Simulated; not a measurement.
# Pair distributions of 70SiO₂–30Na₂O (mol %) glass

A 70SiO₂–30Na₂O (mol %) glass at 2.50 g/cm³. The cell comes from a melt at 4000 K, run with the pair potential of Pedone and co-workers (2006) and cooled to 300 K at 60 K/ps. After that cell and atoms were relaxed with PBE+D3(BJ), which took the density from 2.39 to 2.50 g/cm³. g(r) compares the number of pairs at each distance with that of a uniform spread of atoms; distances are smeared by 0.09 Å.

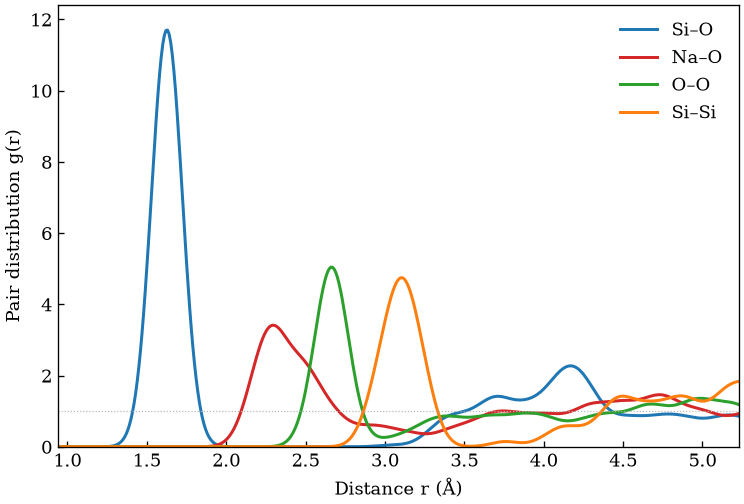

## Exercises

1. Which pair of atoms stands closest, and where is its first peak?
2. How many O neighbours has a Si atom, and does the number depend on a cutoff?

## Answers

1. Si–O, at 1.63 Å.
2. The Si–O bonds average 1.64 Å, with a spread of 0.04 Å, and no Si–O pair lies between 1.74 and 3.04 Å, so neighbours can be counted without a choice of cutoff: every Si atom has four.

Values given without a source come from calculations.

Cost of the run (cell relaxation, PBE+D3(BJ), Na6Si7O17, 90 atoms, k-mesh 1×1×1, cutoff 420 eV): 71 s of wall time on 8 threads of Intel Xeon at 2.70GHz, shared host.
